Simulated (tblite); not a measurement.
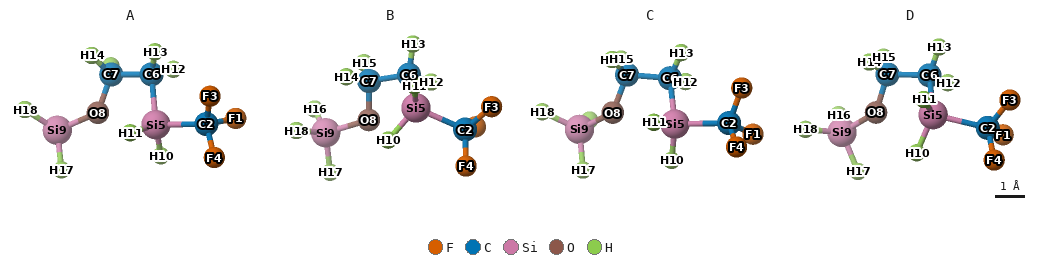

4 geometries from one relaxation of C₃H₉F₃OSi₂, in shuffled order. Style: ball-and-stick. Shown at a tilt.

Level of theory: tblite, GFN2-xTB geometry optimisation, gas phase. 

Order the frames from highest to lowest energy.

Answer. B, D, C, A. They are steps 0, 58, 94, 164, at +80.2 kJ/mol, +14.4 kJ/mol, +4.18 kJ/mol relative to the last. After 164 geometry steps the energy has fallen by 80.2 kJ/mol. The largest move after the best rigid fit is that of H10, 2.22 Å. By element the largest moves are H 2.22 Å, F 1.01 Å, Si 1.00 Å, O 0.59 Å, C 0.29 Å. Among the contacts that change: Si5–O8 2.940 → 2.390 Å, C2–Si5 1.870 → 1.956 Å, O8–Si9 1.711 → 1.636 Å, Si5–C6 1.854 → 1.902 Å. Bond angles that change, for instance: C7–O8–Si9 111.8° → 127.2°, F1–C2–F4 114.3° → 105.8°, H16–Si9–H17 106.3° → 114.6°. Groups turn about C6–C7 by about 55°, Si5–C6 by about 45°, C2–Si5 by about 35°.

Run time: the GFN2-xTB geometry optimisation behind this (18 atoms in its input) took 2.5 s of wall time on one thread of Arm Neoverse N1, with a peak memory of 0.18 GiB. The host was shared, so the time is rough.
